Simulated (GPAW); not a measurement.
# Deformation density of KMgF₃

KMgF₃, cubic, space group Pm3̄m (No. 221); a = 4.022 Å. The map shows the electron density less that of free, spherical, neutral atoms set at the same places, in a plane through a Mg atom and its nearest F neighbour. It comes from a density by PBE in GPAW (a 550 eV cutoff and 5 × 5 × 5 k-points). The cell and the atoms were relaxed with PBE first. Red marks more electrons than in the free atoms, blue fewer; grey discs hide the 0.65 Å about each nucleus in or near the plane.

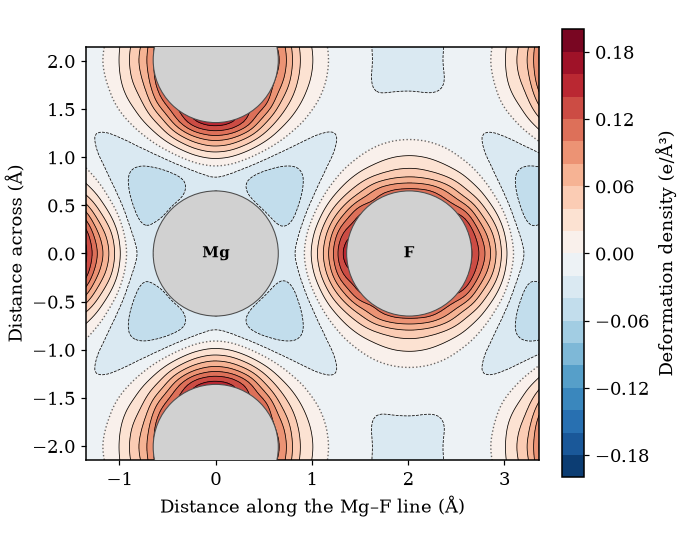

Mg and F are 2.01 Å apart. Halfway between them the deformation density is 0.026 e/Å³. Hardly any density gathers halfway, as is usual where the bonding is mostly ionic. Counted over the region closer to an atom than to any other, the charges are F −0.19 e, K +0.24 e and Mg +0.34 e (positive where electrons were lost). Charges counted in this way are much smaller than oxidation numbers.

Values given without a source come from calculations.

Measured cost: 13 s on 4 MPI ranks of Arm Neoverse N1, shared host (GPAW, SCF and density, PBE, KMgF3, 5 atoms, k-mesh 5×5×5, cutoff 550 eV).
